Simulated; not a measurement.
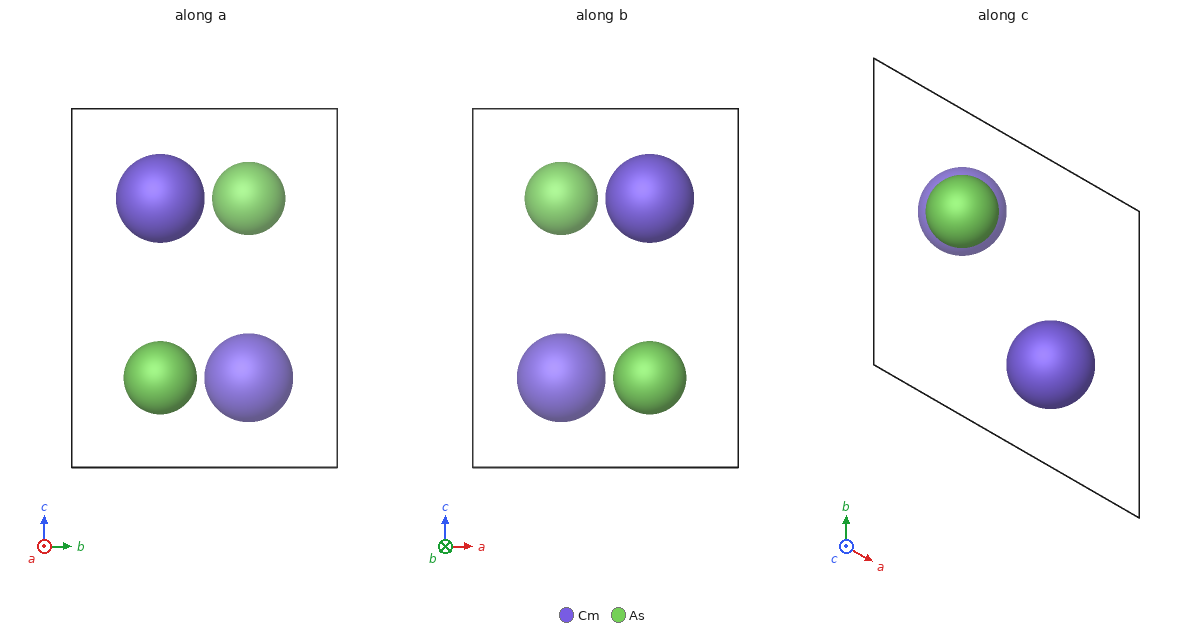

We look at a spheres-only model of the crystal along the a axis, along the b axis and along the c axis. The lines enclose the conventional unit cell; boundary atoms appear with their images.

Lattice parameters: a = 5.026 Å, b = 5.026 Å, c = 5.882 Å, α = 90.00°, β = 90.00°, γ = 120.00°. Put a along x and b in the xy plane.

Set out the cell and atoms as a POSCAR file.

Answer.
```
Cm As
1.0
     5.026    0.000    0.000
    -2.513    4.353    0.000
     0.000    0.000    5.882
Cm As
2 2
Direct
  0.6667 0.3333 0.7500
  0.3333 0.6667 0.2500
  0.6667 0.3333 0.2500
  0.3333 0.6667 0.7500
```

The model was built from a structure type filled with these elements by a generator (whether the compound takes this form wasn't checked). Earlier steps of the study may have refined or changed the cell and positions. It was set up as input for a calculation with the program.

Time and hardware: the PBE single point with spin-orbit coupling behind this (4 atoms in its input) was stopped at its time limit after 2.8 min of wall time on 2 threads of Arm Neoverse V1, with a peak memory of 1.3 GiB. The host was shared with other jobs. The program was a development build.
